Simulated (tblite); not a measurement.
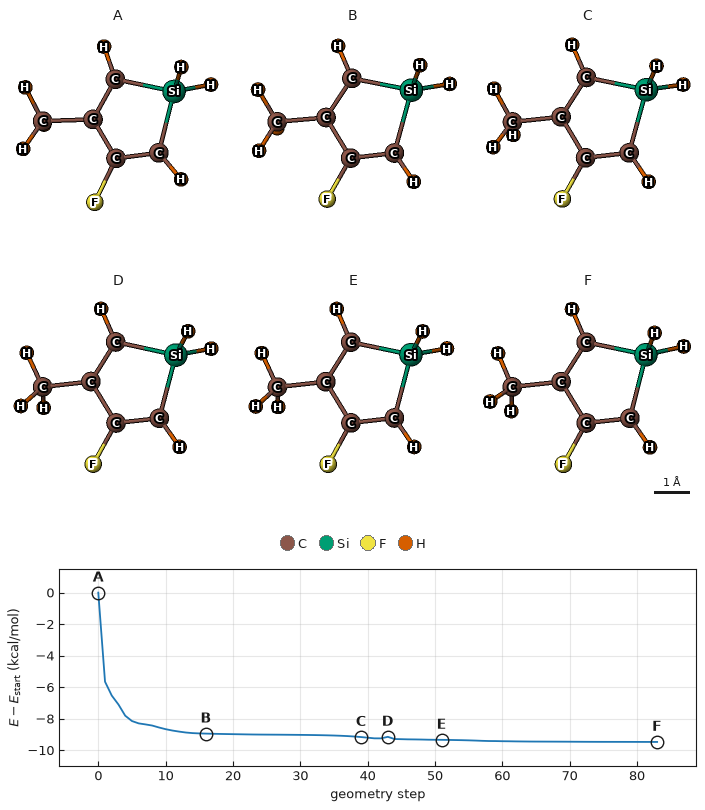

Frames of a relaxation of C5H7FSi, marked on the history of the run. A ball-and-stick model, seen at a tilt.

The calculation used GFN2-xTB geometry optimisation, gas phase (tblite). 

Question: Describe the path.

Answer: The atom that moves furthest after the best rigid fit is an H atom (0.68 Å). Largest moves by element: H 0.68 Å, F 0.23 Å, C 0.11 Å, Si 0.11 Å. Among the contacts that change: C–C 1.404 → 1.465 Å, C–C 1.539 → 1.491 Å, C–F 1.399 → 1.352 Å, C–Si 1.835 → 1.882 Å. Among the angles between lasting bonds that change: C–C–C 118.2° → 127.3°, C–C–H 129.6° → 121.5°, H–C–H 114.9° → 107.3°. Among other motions, torsion angles change about C–C by about 35°. After 83 geometry steps the energy has fallen by 9.47 kcal/mol. Cost: 0.8 s on 1 thread of Arm Neoverse N1 (shared host). From step 0 to 16: the F atom moves most (0.13 Å), energy −8.94 kcal/mol. From step 16 to 39: an H atom moves most (0.20 Å), energy −0.22 kcal/mol. From step 39 to 43: H atoms move most (0.24 Å), energy +0.01 kcal/mol. From step 43 to 51: an H atom moves most (0.03 Å), energy −0.19 kcal/mol. From step 51 to 83: H atoms move most (0.17 Å), energy −0.13 kcal/mol.

| step | E − E(0), kcal/mol |
| --- | --- |
| 0 | 0.00 |
| 1 | -5.65 |
| 2 | -6.53 |
| 3 | -7.10 |
| 4 | -7.81 |
| 5 | -8.14 |
| 6 | -8.29 |
| 7 | -8.36 |
| 8 | -8.43 |
| 9 | -8.55 |
| 10 | -8.66 |
| 14 | -8.91 |
| 18 | -8.96 |
| 22 | -8.99 |
| 25 | -9.01 |
| 29 | -9.02 |
| 33 | -9.04 |
| 37 | -9.10 |
| 41 | -9.24 |
| 45 | -9.30 |
| 48 | -9.32 |
| 52 | -9.34 |
| 56 | -9.38 |
| 60 | -9.42 |
| 64 | -9.44 |
| 68 | -9.45 |
| 71 | -9.46 |
| 75 | -9.47 |
| 79 | -9.47 |
| 83 | -9.47 |
